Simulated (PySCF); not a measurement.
# Frequency calculation, with input and output: COS

System: COS.
Method: B3LYP/pcSseg-2 displacements along normal modes, gas phase (PySCF 2.14.0).

The input sets isotopic masses.

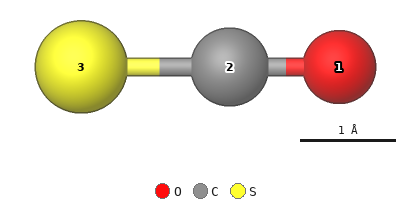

The structure (ball-and-stick view, seen on its broad side; atoms are numbered from 1 in the order of the input).

## Summary

```csv
quantity,value
outcome,converged
"wavenumbers, lowest and highest",522 and 2073 cm⁻¹
hardware,"1 CPU thread, shared host"
wall time,33 s
peak memory,0.49 GiB
```

## The input
```
{"job": {"xc": "B3LYP", "basis": "pcSseg-2", "grid": 2, "temperatures": [200, 500], "kind": "vib", "mass_numbers": [18, 12, 34]}, "charge": 0, "multiplicity": 1}
O     -1.268545     0.721608    -0.025879
C     -0.119974     0.598967    -0.017696
S      1.434443     0.432930    -0.006639
```

The first line tells a small driver script what to run in PySCF; the rest is the geometry in Å.

Command:
```bash
OMP_NUM_THREADS=1 python <driver script> task.json out
```

## The program's output
```
mode    cm-1    km/mol   phi_rrr   E(+)/cm-1  E(-)/cm-1
  1    521.75     2.69       0.1      94.44      94.43
  2    521.85     2.69       0.6      94.49      94.39
  3    845.45     7.87     186.4     159.09     145.61
  4   2072.84   750.06     505.2     392.15     355.83
```

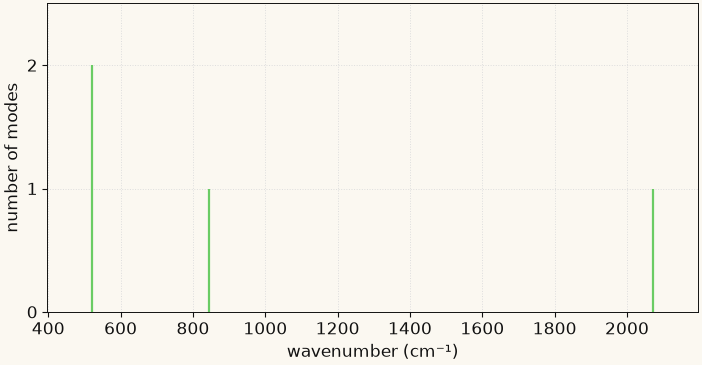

Harmonic vibrational wavenumbers from the force constants; neighbouring modes closer than 7 cm⁻¹ are counted in one stick. 4 modes from 522 to 2073 cm⁻¹, none imaginary.

Hardware used: one thread of Intel Xeon Platinum 8488C. The machine was shared with other jobs.
